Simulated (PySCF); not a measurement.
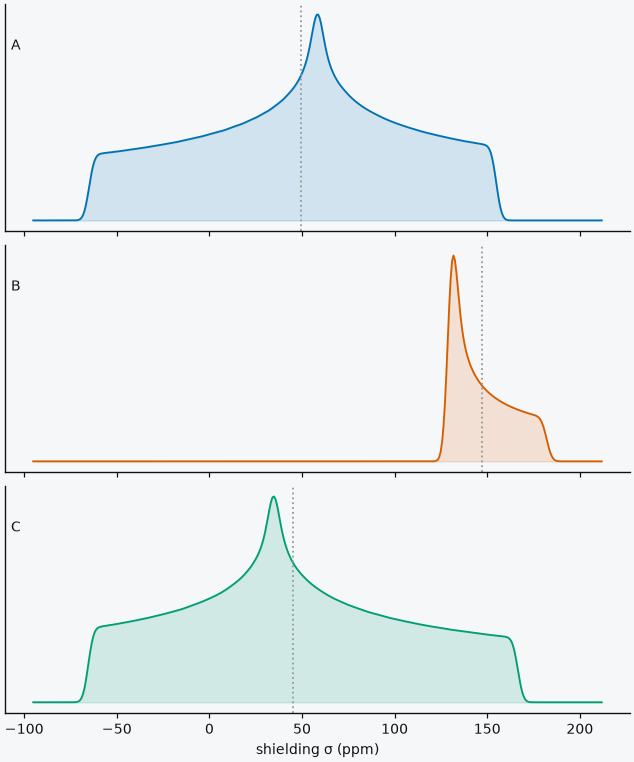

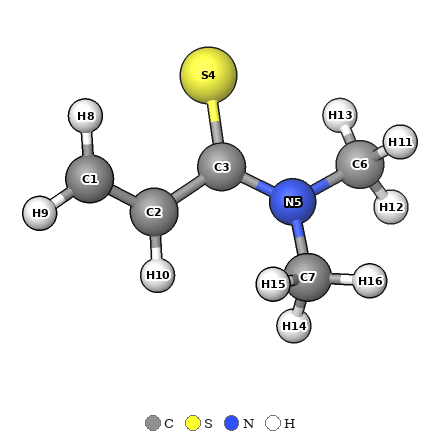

Static powder patterns (¹³C) from GIAO shielding tensors of C₅H₉NS, SMILES C=CC(=S)N(C)C, PBE0/pcSseg-1 in PySCF 2.14.0, at a GFN2-xTB geometry (no frequency check); absolute shielding, one fixed geometry of the isolated molecule without any motion, no dipolar terms. The dotted line is the isotropic value; skew is 3(σiso − σ22)/span.

The panels belong to C1, C2 and C7. Which is which?

panel A: C2, σ11, σ22, σ33 = −65, 58, 155 ppm, isotropic 49, span 220 ppm, skew −0.12; panel B: C7, σ11, σ22, σ33 = 129, 131, 182 ppm, isotropic 147, span 53 ppm, skew 0.93; panel C: C1, σ11, σ22, σ33 = −65, 35, 167 ppm, isotropic 45, span 232 ppm, skew 0.14.

Caveats: the tight-binding geometry is rougher than a DFT one and adds to the error; one conformer of a flexible molecule.

Time and hardware: the PBE0/pcSseg-1 NMR shielding run behind this (16 atoms in its input) needed 79 s of wall time on one thread (processor not recorded).
